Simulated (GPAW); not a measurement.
# Te2W (2H monolayer): changed settings of a GW run in GPAW

A base run on Te2W (2H monolayer), then changed inputs.

Calculated with GPAW 26.7.0; PBE and many-body steps on it, plane waves.

**1. The structure**

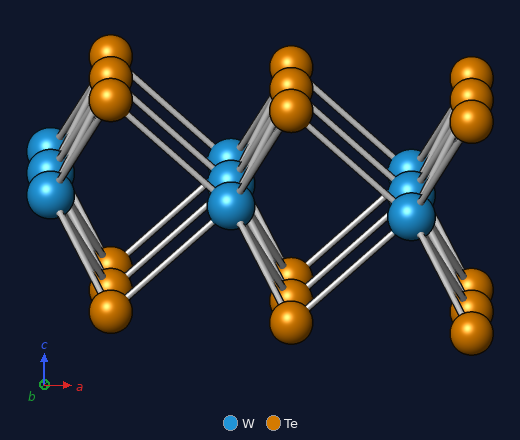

The starting structure, seen nearly edge on (tungsten blue, tellurium orange). 3×3×1 cells are drawn.

The cell holds 3 atoms: 1 W and 2 Te. Its edges and angles: a = 3.549 Å, b = 3.549 Å, c = 14.900 Å, α = 90.0°, β = 90.0°, γ = 120.0°. Vacuum lies along c.

As a file:

```xyz
3
Lattice="3.5489 0.0000 0.0000 -1.7745 3.0734 0.0000 0.0000 0.0000 14.9000" Properties=species:S:1:pos:R:3
W     0.0000    2.0490    7.4500
Te    1.7745    1.0245    9.2631
Te    1.7745    1.0245    5.6369
```

The structure was relaxed with PBE. The runs that relaxed it are not among those shown. Spin-orbit coupling is left out unless a step names it.

**2. Base**

This step: GPAW 26.7.0; G0W0 on PBE, plane waves, PAW.

Now the one-shot GW correction: screening in the RPA, then the self-energy of the levels asked for.

Input file run.py:

```python
import json
import numpy as np
from gpaw.mpi import world
from gpaw.response.g0w0 import G0W0

gw = G0W0('full.gpw',
    filename='gw',
    kpts=[0, 6],
    bands=(11, 15),
    ecut=40,
    nbands=93,
    truncation='2D',
    integrate_gamma='sphere',
    q0_correction=True,
    frequencies={'type': 'nonlinear', 'domega0': 0.15, 'omega2': 15.0},
    eta=0.1,
    nblocksmax=True)
gw.calculate()
res = {mode: {k: v for k, v in r.items() if k != 'sigma_eskwn'}
       for mode, r in gw.all_results.items()}

if world.rank == 0:
    with open('result.json', 'w') as f:
        json.dump(res, f, default=lambda x: x.tolist())
```

Launch:

```
mpirun -n 8 gpaw python run.py
```

Numbers of over 12 decimals in the logs are rounded to 6 here.

What it wrote:

```text
Using integrator: PointIntegrator
NonLinearFrequencyDescriptor(from 0.000 to 108.481 eV, 182 points)
Nonperiodic BCs:  [False False  True]
Using integrator: PointIntegrator
NonLinearFrequencyDescriptor(from 0.000 to 108.481 eV, 182 points)
Nonperiodic BCs:  [False False  True]
Applying analytical 2D correction to W:
    Evaluating Gamma point contribution to W on a 17x17x1 grid
  ___  _ _ _
 |   || | | |
 | | || | | |
 |__ ||_____|
 |___|

BZ k-points: Symmetries present (total): 12

  [... matrices ...]
81 k-points: 9 x 9 x 1 Monkhorst-Pack grid
12 k-points in the irreducible part of the Brillouin zone
       k-points in crystal coordinates                weights
   0:     0.00000000    0.00000000    0.00000000          1/81
   1:     0.11111111    0.00000000    0.00000000          6/81
   2:     0.22222222   -0.11111111    0.00000000          6/81
   3:     0.22222222    0.00000000    0.00000000          6/81
   4:     0.33333333   -0.11111111    0.00000000         12/81
   5:     0.33333333    0.00000000    0.00000000          6/81
   6:     0.33333333    0.33333333    0.00000000          2/81
   7:     0.44444444   -0.22222222    0.00000000          6/81
   8:     0.44444444   -0.11111111    0.00000000         12/81
   9:     0.44444444    0.00000000    0.00000000          6/81
          ...
  11:     0.44444444    0.44444444    0.00000000          6/81

Distributing spins, k-points and bands (1 x 2 x 4) over 1 process
Number of blocks: 8

Quasi particle states:
k-points (IBZ indices): [0, 6]
Band range: (11, 15)
  [... matrices ...]
Computational parameters:
Plane wave cut-off: 40 eV
Number of bands: 93
Coulomb cutoff: 2D
Broadening: 0.1 eV

fxc modes: GW
Kernel: RPA
Using full-frequency real axis integration
Summing all q:

Calculating screened Coulomb potential
2D Coulomb truncation
NonLinearFrequencyDescriptor(from 0.000 to 108.481 eV, 182 points)
Removing empty qpoint cache files...

Calculating chi0 body with:
    Ground state adapter containing:
    Number of spins: 1
    Number of kpoints: 81
    Number of irreducible kpoints: 12
    Number of completely occupied states: 13
    Number of partially occupied states: 13
    Occupied states memory: 4.820251 M / cpu

    Linear response parametrization:
    q_c: [0.0, 0.0, 0.0]
    Number of frequency points: 182
    Planewave cutoff: 40.0
    Number of bands: 93
    Number of planewaves: 81
    Broadening (eta): 0.1
    comm.size: 8
    kncomm.size: 1
    blockcomm.size: 8

    Memory estimate of potentially large arrays:
        chi0_wGG: 2.277569 M / cpu
Integrating chi0 body.

Symmetries of q_c:
    Direct symmetries (Uq -> q): 12
    Indirect symmetries (TUq -> q): 12
In total 24 allowed symmetries.

  [... matrices ...]
12 groups of equivalent kpoints. 85.185185% reduction.

Integral kind: spectral function
Integrating chi0 head and wings.

Symmetries of q_c:
    Direct symmetries (Uq -> q): 12
    Indirect symmetries (TUq -> q): 12
In total 24 allowed symmetries.

  [... matrices ...]
12 groups of equivalent kpoints. 85.185185% reduction.

Integral kind: spectral function wings

Calculating chi0 body with:
    Ground state adapter containing:
    Number of spins: 1
    Number of kpoints: 81
    Number of irreducible kpoints: 12
    Number of completely occupied states: 13
    Number of partially occupied states: 13
[... the further q-points ...]

Results:
f:      Occupation numbers
eps:     KS-eigenvalues [eV]
vxc:     KS vxc [eV]
exx:     Exact exchange [eV]
sigma:   Self-energies [eV]
dsigma:  Self-energy derivatives
Z:       Renormalization factors
qp:      QP-energies [eV]

k-point 0 (0): (0.000, 0.000, 0.000)                GW
band       f     eps     vxc     exx   sigma  dsigma       Z      qp
                                                                   GW
  11   1.000   0.444 -18.248 -19.351   1.513  -0.370   0.730   0.743
  12   1.000   0.823 -16.433 -17.404   1.186  -0.384   0.723   0.979
  13   0.000   4.412 -16.707 -12.535  -2.775  -0.382   0.724   5.423
  14   0.000   4.412 -16.707 -12.535  -2.775  -0.382   0.724   5.423

k-point 1 (6): (0.333, 0.333, 0.000)                GW
band       f     eps     vxc     exx   sigma  dsigma       Z      qp
                                                                   GW
  11   1.000  -0.532 -15.810 -18.080   2.277  -0.414   0.707  -0.526
  12   1.000   1.347 -17.236 -17.450   0.607  -0.381   0.724   1.631
  13   0.000   2.427 -18.759 -14.925  -2.443  -0.397   0.716   3.423
  14   0.000   3.428 -16.398 -12.295  -2.864  -0.362   0.734   4.338
```

Elapsed: 3.1 min, on 8 MPI ranks of Intel Xeon Platinum 8375C at 2.90GHz (Ice Lake), shared host; peak memory 3.1 GiB.

Numbers from this step:

| Item | Value |
| --- | --- |
| G0W0 gap on the points computed | 1.791 eV |
| least direct G0W0 gap on the computed points | 1.791 eV |
| Z at the valence top | 0.7243 |
| Z at the conduction bottom | 0.7159 |
| starting gap on the mesh | 1.081 eV |
| k of the valence top | 0.3333, 0.3333, 0 |
| k of the conduction bottom | 0.3333, 0.3333, 0 |

The gap on the mesh goes from 1.08 eV to 1.79 eV, a correction of +0.71 eV.

**3. Treatment of q = 0**

Changes to run.py since step 2:

```diff
@@ -13,3 +13,3 @@
     integrate_gamma='sphere',
-    q0_correction=True,
+    q0_correction=False,
     frequencies={'type': 'nonlinear', 'domega0': 0.15, 'omega2': 15.0},
```

Launch:

```
mpirun -n 8 gpaw python run.py
```

What it wrote:

```text
Using integrator: PointIntegrator
NonLinearFrequencyDescriptor(from 0.000 to 108.481 eV, 182 points)
Nonperiodic BCs:  [False False  True]
Using integrator: PointIntegrator
NonLinearFrequencyDescriptor(from 0.000 to 108.481 eV, 182 points)
Nonperiodic BCs:  [False False  True]
  ___  _ _ _
 |   || | | |
 | | || | | |
 |__ ||_____|
 |___|

BZ k-points: Symmetries present (total): 12

  [... matrices ...]
81 k-points: 9 x 9 x 1 Monkhorst-Pack grid
12 k-points in the irreducible part of the Brillouin zone
       k-points in crystal coordinates                weights
   0:     0.00000000    0.00000000    0.00000000          1/81
   1:     0.11111111    0.00000000    0.00000000          6/81
   2:     0.22222222   -0.11111111    0.00000000          6/81
[...]
9:     0.44444444    0.00000000    0.00000000          6/81
          ...
  11:     0.44444444    0.44444444    0.00000000          6/81

Distributing spins, k-points and bands (1 x 2 x 4) over 1 process
Number of blocks: 8

Quasi particle states:
k-points (IBZ indices): [0, 6]
Band range: (11, 15)
  [... matrices ...]
Computational parameters:
Plane wave cut-off: 40 eV
Number of bands: 93
Coulomb cutoff: 2D
Broadening: 0.1 eV

fxc modes: GW
Kernel: RPA
Using full-frequency real axis integration
Summing all q:

Calculating screened Coulomb potential
2D Coulomb truncation
NonLinearFrequencyDescriptor(from 0.000 to 108.481 eV, 182 points)
Removing empty qpoint cache files...

Calculating chi0 body with:
    Ground state adapter containing:
    Number of spins: 1
    Number of kpoints: 81
    Number of irreducible kpoints: 12
    Number of completely occupied states: 13
    Number of partially occupied states: 13
    Occupied states memory: 4.820251 M / cpu

    Linear response parametrization:
    q_c: [0.0, 0.0, 0.0]
    Number of frequency points: 182
    Planewave cutoff: 40.0
    Number of bands: 93
    Number of planewaves: 81
    Broadening (eta): 0.1
    comm.size: 8
    kncomm.size: 1
    blockcomm.size: 8

    Memory estimate of potentially large arrays:
        chi0_wGG: 2.277569 M / cpu
Integrating chi0 body.

Symmetries of q_c:
    Direct symmetries (Uq -> q): 12
    Indirect symmetries (TUq -> q): 12
In total 24 allowed symmetries.

  [... matrices ...]
12 groups of equivalent kpoints. 85.185185% reduction.

Integral kind: spectral function
Integrating chi0 head and wings.

Symmetries of q_c:
    Direct symmetries (Uq -> q): 12
    Indirect symmetries (TUq -> q): 12
In total 24 allowed symmetries.

  [... matrices ...]
12 groups of equivalent kpoints. 85.185185% reduction.

Integral kind: spectral function wings

Calculating chi0 body with:
    Ground state adapter containing:
    Number of spins: 1
    Number of kpoints: 81
    Number of irreducible kpoints: 12
    Number of completely occupied states: 13
    Number of partially occupied states: 13
[... the further q-points ...]

Results:
f:      Occupation numbers
eps:     KS-eigenvalues [eV]
vxc:     KS vxc [eV]
exx:     Exact exchange [eV]
sigma:   Self-energies [eV]
dsigma:  Self-energy derivatives
Z:       Renormalization factors
qp:      QP-energies [eV]

k-point 0 (0): (0.000, 0.000, 0.000)                GW
band       f     eps     vxc     exx   sigma  dsigma       Z      qp
                                                                   GW
  11   1.000   0.444 -18.248 -19.351   1.061  -0.291   0.774   0.412
  12   1.000   0.823 -16.433 -17.404   0.735  -0.305   0.766   0.642
  13   0.000   4.412 -16.707 -12.535  -2.323  -0.295   0.772   5.839
[...]
k-point 1 (6): (0.333, 0.333, 0.000)                GW
band       f     eps     vxc     exx   sigma  dsigma       Z      qp
                                                                   GW
[...]
13   0.000   2.427 -18.759 -14.925  -1.992  -0.310   0.763   3.833
  14   0.000   3.428 -16.398 -12.295  -2.413  -0.275   0.784   4.754
```

It took 2.6 min on 8 MPI ranks; peak memory 3.1 GiB.

This step gave:

```
G0W0 gap on the points computed              : 2.531 eV
least direct G0W0 gap on the computed points : 2.531 eV
Z at the valence top                         : 0.7682
Z at the conduction bottom                   : 0.7632
starting gap on the mesh                     : 1.081 eV
k of the valence top                         : 0.3333, 0.3333, 0
k of the conduction bottom                   : 0.3333, 0.3333, 0
```

Against G0W0 in GPAW (9×9×1 mesh, 93 bands, screening to 40 eV, full frequency, Hilbert transform), the gap moves by +0.740 eV.

**4. No Coulomb truncation**

Changes to run.py since step 3:

```diff
@@ -11,3 +11,2 @@
     nbands=93,
-    truncation='2D',
     integrate_gamma='sphere',
```

Launch:

```
mpirun -n 8 gpaw python run.py
```

What it wrote:

```text
Using integrator: PointIntegrator
NonLinearFrequencyDescriptor(from 0.000 to 108.481 eV, 182 points)
Nonperiodic BCs:  [False False  True]
Using integrator: PointIntegrator
NonLinearFrequencyDescriptor(from 0.000 to 108.481 eV, 182 points)
Nonperiodic BCs:  [False False  True]
  ___  _ _ _
 |   || | | |
 | | || | | |
 |__ ||_____|
 |___|

BZ k-points: Symmetries present (total): 12

  [... matrices ...]
81 k-points: 9 x 9 x 1 Monkhorst-Pack grid
12 k-points in the irreducible part of the Brillouin zone
       k-points in crystal coordinates                weights
   0:     0.00000000    0.00000000    0.00000000          1/81
   1:     0.11111111    0.00000000    0.00000000          6/81
   2:     0.22222222   -0.11111111    0.00000000          6/81
[...]
9:     0.44444444    0.00000000    0.00000000          6/81
          ...
  11:     0.44444444    0.44444444    0.00000000          6/81

Distributing spins, k-points and bands (1 x 2 x 4) over 1 process
Number of blocks: 8

Quasi particle states:
k-points (IBZ indices): [0, 6]
Band range: (11, 15)
  [... matrices ...]
Computational parameters:
Plane wave cut-off: 40 eV
Number of bands: 93
Coulomb cutoff: None
Broadening: 0.1 eV

fxc modes: GW
Kernel: RPA
Using full-frequency real axis integration
Summing all q:

Calculating screened Coulomb potential
No Coulomb truncation
NonLinearFrequencyDescriptor(from 0.000 to 108.481 eV, 182 points)
Removing empty qpoint cache files...

Calculating chi0 body with:
    Ground state adapter containing:
    Number of spins: 1
    Number of kpoints: 81
    Number of irreducible kpoints: 12
    Number of completely occupied states: 13
    Number of partially occupied states: 13
    Occupied states memory: 4.820251 M / cpu

    Linear response parametrization:
    q_c: [0.0, 0.0, 0.0]
    Number of frequency points: 182
    Planewave cutoff: 40.0
    Number of bands: 93
    Number of planewaves: 81
    Broadening (eta): 0.1
    comm.size: 8
    kncomm.size: 1
    blockcomm.size: 8

    Memory estimate of potentially large arrays:
        chi0_wGG: 2.277569 M / cpu
Integrating chi0 body.

Symmetries of q_c:
    Direct symmetries (Uq -> q): 12
    Indirect symmetries (TUq -> q): 12
In total 24 allowed symmetries.

  [... matrices ...]
12 groups of equivalent kpoints. 85.185185% reduction.

Integral kind: spectral function
Integrating chi0 head and wings.

Symmetries of q_c:
    Direct symmetries (Uq -> q): 12
    Indirect symmetries (TUq -> q): 12
In total 24 allowed symmetries.

  [... matrices ...]
12 groups of equivalent kpoints. 85.185185% reduction.

Integral kind: spectral function wings

Calculating chi0 body with:
    Ground state adapter containing:
    Number of spins: 1
    Number of kpoints: 81
    Number of irreducible kpoints: 12
    Number of completely occupied states: 13
    Number of partially occupied states: 13
[... the further q-points ...]

Results:
f:      Occupation numbers
eps:     KS-eigenvalues [eV]
vxc:     KS vxc [eV]
exx:     Exact exchange [eV]
sigma:   Self-energies [eV]
dsigma:  Self-energy derivatives
Z:       Renormalization factors
qp:      QP-energies [eV]

k-point 0 (0): (0.000, 0.000, 0.000)                GW
band       f     eps     vxc     exx   sigma  dsigma       Z      qp
                                                                   GW
  11   1.000   0.444 -18.248 -19.351   1.673  -0.364   0.733   0.862
  12   1.000   0.823 -16.433 -17.404   1.351  -0.378   0.726   1.099
  13   0.000   4.412 -16.707 -12.535  -2.927  -0.374   0.728   5.318
[...]
k-point 1 (6): (0.333, 0.333, 0.000)                GW
band       f     eps     vxc     exx   sigma  dsigma       Z      qp
                                                                   GW
[...]
13   0.000   2.427 -18.759 -14.925  -2.558  -0.388   0.720   3.346
  14   0.000   3.428 -16.398 -12.295  -3.036  -0.354   0.739   4.216
```

Run time: 2.7 min. Hardware: 8 MPI ranks; peak memory 3.1 GiB; 20 min of CPU time.

Numbers from this step:

- G0W0 gap on the points computed: 1.618 eV
- least direct G0W0 gap on the computed points: 1.618 eV
- Z at the valence top: 0.7278
- Z at the conduction bottom: 0.7204
- starting gap on the mesh: 1.081 eV
- k of the valence top: 0.3333, 0.3333, 0
- k of the conduction bottom: 0.3333, 0.3333, 0

(Part 1 of 2 ends here.)

[Paths, hosts, dates, memory and timing lines, banners, echoed tables and standing remarks are left out of the program output.]

[Logs are printed without paths, hosts, clocks, repeated set-up lines and the standing remarks that a program may print on its own settings, such as how far it seeks lower states.]

[Runs of the session that timed out or met a known fault of the program may be left out.]

[Hosts, paths, dates, database ids (printed as entryN), source tags and the programs' standing remarks are cut or masked in the printed files.]
